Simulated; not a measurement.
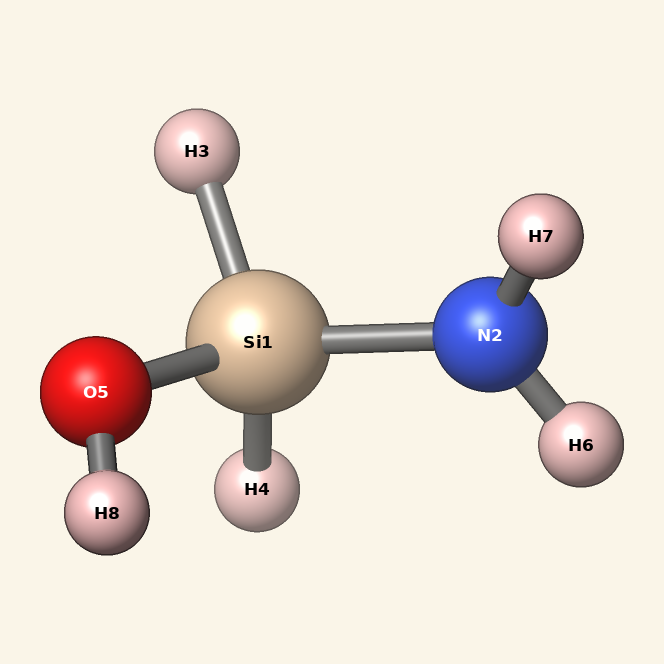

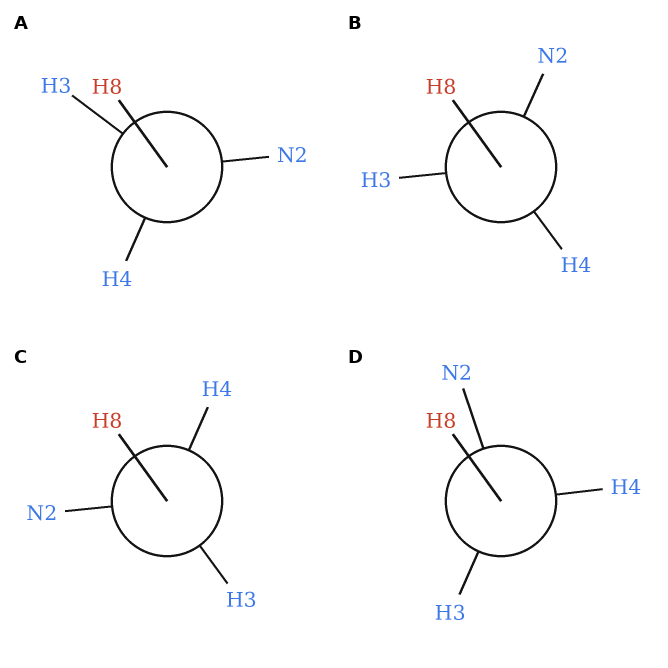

Depth is shown by fading: the farther an atom, the more it takes the colour of the background. Bonds that would overlap in a projection are set slightly apart. The computed structure is the end point of a PBE0-D4/def2-TZVP optimisation.

> Which Newman projection shows the view along O5–Si1, with O5 in front?

C. The torsion angle H8–O5–Si1–N2 is −60°, synclinal (gauche).

Run time: the PBE0-D4/def2-TZVP relaxation behind this (8 atoms in its input) took 57 s on 4 threads of Intel Xeon at 2.5 GHz. The host was shared, so the time is rough. The program was a development build.
